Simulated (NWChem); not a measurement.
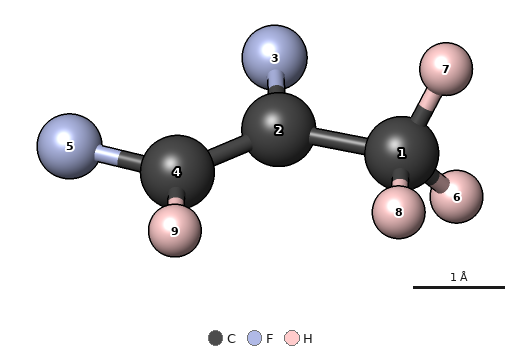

**Figure 1.** The input geometry (ball-and-stick view, seen at a tilt; atoms are numbered from 1 in the order of the input). Bond lengths as drawn: C–C 1.32 to 1.48 Å, C–F 1.33 to 1.34 Å and C–H 1.08 to 1.09 Å.

# Energy and gradient calculation, with input and output: C3H4F2

- system: C3H4F2, SMILES CC(F)=CF
- method: HF/STO-3G, RHF (NWChem 7.3.0)

The geometry comes from this level: PBE0-D4/def2-TZVP.

Input file:
```
start job
title "C3H4F2 gradient"
memory stack 880 mb heap 220 mb global 1100 mb
charge 0

geometry units angstrom noautosym nocenter noautoz
 C     0.766000   -0.538500    0.678800
 C     0.118800    0.302000   -0.350000
 F     0.973700    0.962100   -1.142100
 C    -1.184900    0.440400   -0.533100
 F    -1.690600    1.221500   -1.488200
 H     1.405700   -1.291600    0.210700
 H     1.392600    0.072900    1.333800
 H     0.016700   -1.045800    1.286400
 H    -1.924000   -0.065400    0.072700
end

basis spherical bse
 C library STO-3G
 F library STO-3G
 H library STO-3G
end

scf
 thresh 1e-08
 maxiter 80
 print low
end

task scf gradient
```

Run as:
```bash
nwchem job.nw > job.out
```

Log:
```
Northwest Computational Chemistry Package (NWChem) 7.3.0
             --------------------------------------------------------

           Job information
           ---------------

    nwchem branch   = 7.3.0
    use scalapack   = T
    input           = job.nw
    prefix          = job.
    data base       = ./job.db
    status          = startup
    nproc           =        1

           Memory information
           ------------------

    heap     =     28835836 doubles =      220.0 Mbytes
    stack    =    115343361 doubles =      880.0 Mbytes
    global   =    144179200 doubles =     1100.0 Mbytes (distinct from heap & stack)
    total    =    288358397 doubles =     2200.0 Mbytes
    verify   = yes
    hardfail = no

           Directory information
           ---------------------

  0 permanent = .
  0 scratch   = .

                                NWChem Input Module
                                -------------------

                                  C3H4F2 gradient
                                  ---------------

 Scaling coordinates for geometry "geometry" by  1.889725989
 (inverse scale =  0.529177249)

                             Geometry "geometry" -> ""
                             -------------------------

 Output coordinates in angstroms (scale by  1.889725989 to convert to a.u.)

  No.       Tag          Charge          X              Y              Z
 ---- ---------------- ---------- -------------- -------------- --------------
    1 C                    6.0000     0.76600000    -0.53850000     0.67880000
    2 C                    6.0000     0.11880000     0.30200000    -0.35000000
    3 F                    9.0000     0.97370000     0.96210000    -1.14210000
    4 C                    6.0000    -1.18490000     0.44040000    -0.53310000
    5 F                    9.0000    -1.69060000     1.22150000    -1.48820000
    6 H                    1.0000     1.40570000    -1.29160000     0.21070000
    7 H                    1.0000     1.39260000     0.07290000     1.33380000
    8 H                    1.0000     0.01670000    -1.04580000     1.28640000
    9 H                    1.0000    -1.92400000    -0.06540000     0.07270000

      Atomic Mass
      -----------

      C                 12.000000
      F                 18.998400
      H                  1.007825

 Effective nuclear repulsion energy (a.u.)     173.5634678792

            Nuclear Dipole moment (a.u.)
            ----------------------------
        X                 Y               Z
 ---------------- ---------------- ----------------
   -13.9115958101    35.0466692116   -41.5643341462

            XYZ format geometry
            -------------------
     9
 geometry
 C                     0.76600000    -0.53850000     0.67880000
 C                     0.11880000     0.30200000    -0.35000000
 F                     0.97370000     0.96210000    -1.14210000
 C                    -1.18490000     0.44040000    -0.53310000
 F                    -1.69060000     1.22150000    -1.48820000
 H                     1.40570000    -1.29160000     0.21070000
 H                     1.39260000     0.07290000     1.33380000
 H                     0.01670000    -1.04580000     1.28640000
 H                    -1.92400000    -0.06540000     0.07270000

 ==============================================================================
                                internuclear distances
 ------------------------------------------------------------------------------
       center one      |      center two      | atomic units |  angstroms
 ------------------------------------------------------------------------------
    2 C                |   1 C                |     2.79254  |     1.47775
    3 F                |   2 C                |     2.53111  |     1.33941
    4 C                |   2 C                |     2.50152  |     1.32375
    5 F                |   4 C                |     2.51984  |     1.33344
    6 H                |   1 C                |     2.06620  |     1.09339
    7 H                |   1 C                |     2.06617  |     1.09337
    8 H                |   1 C                |     2.05970  |     1.08995
    9 H                |   4 C                |     2.04326  |     1.08125
 ------------------------------------------------------------------------------
                         number of included internuclear distances:          8
 ==============================================================================

 ==============================================================================
                                 internuclear angles
 ------------------------------------------------------------------------------
        center 1       |       center 2       |       center 3       |  degrees
 ------------------------------------------------------------------------------
    2 C                |   1 C                |   6 H                |   110.48
    2 C                |   1 C                |   7 H                |   110.49
    2 C                |   1 C                |   8 H                |   110.59
    6 H                |   1 C                |   7 H                |   107.84
    6 H                |   1 C                |   8 H                |   108.68
    7 H                |   1 C                |   8 H                |   108.68
    1 C                |   2 C                |   3 F                |   114.36
    1 C                |   2 C                |   4 C                |   125.95
    3 F                |   2 C                |   4 C                |   119.69
    2 C                |   4 C                |   5 F                |   122.26
    2 C                |   4 C                |   9 H                |   123.15
    5 F                |   4 C                |   9 H                |   114.59
 ------------------------------------------------------------------------------
                            number of included internuclear angles:         12
 ==============================================================================

                      Basis "ao basis" -> "" (spherical)
                      -----
  [basis functions not shown]

 Summary of "ao basis" -> "" (spherical)
 ------------------------------------------------------------------------------
       Tag                 Description            Shells   Functions and Types
 ---------------- ------------------------------  ------  ---------------------
 C                           STO-3G                  3        5   2s1p
 F                           STO-3G                  3        5   2s1p
 H                           STO-3G                  1        1   1s

                                 NWChem SCF Module
                                 -----------------

                                  C3H4F2 gradient

  ao basis        = "ao basis"
  functions       =    29
  atoms           =     9
  closed shells   =    20
  open shells     =     0
  charge          =   0.00
  wavefunction    = RHF
  input vectors   = atomic
  output vectors  = ./job.movecs
  use symmetry    = F
  symmetry adapt  = F

 Forming initial guess at       0.0s

 Starting SCF solution at       0.1s

       Final RHF  results
       ------------------

         Total SCF energy =   -310.570958982810
      One-electron energy =   -776.318236832801
      Two-electron energy =    292.183809970779
 Nuclear repulsion energy =    173.563467879212

        Time for solution =      0.9s

                              NWChem Gradients Module
                              -----------------------

                         RHF ENERGY GRADIENTS

    atom               coordinates                        gradient
                 x          y          z           x          y          z
   1 C       1.447530  -1.017617   1.282746   -0.014785   0.024737  -0.030198
   2 C       0.224499   0.570697  -0.661404    0.030052  -0.009321   0.011639
   3 F       1.840026   1.818105  -2.158256   -0.018143  -0.014199   0.017047
   4 C      -2.239136   0.832235  -1.007413   -0.011309   0.013156  -0.016071
   5 F      -3.194771   2.308300  -2.812290    0.011916  -0.018137   0.022166
   6 H       2.656388  -2.440770   0.398165    0.002374  -0.002844  -0.002883
   7 H       2.631632   0.137761   2.520517    0.002310   0.003390   0.002255
   8 H       0.031558  -1.976275   2.430944   -0.003999  -0.001692   0.002008
   9 H      -3.635833  -0.123588   0.137383    0.001582   0.004910  -0.005963

 Task  times  cpu:        1.1s     wall:        1.1s
 Total times  cpu:        1.1s     wall:        1.1s
```

Summary:

- outcome: converged
- total energy: −310.570959 hartree
- basis functions: 29
- largest force: 2.146 eV/Å
- hardware: 1 thread of AMD EPYC (Zen 5), 32 GiB of memory available, shared host
- wall time: 1.6 s
- peak memory: 0.099 GiB
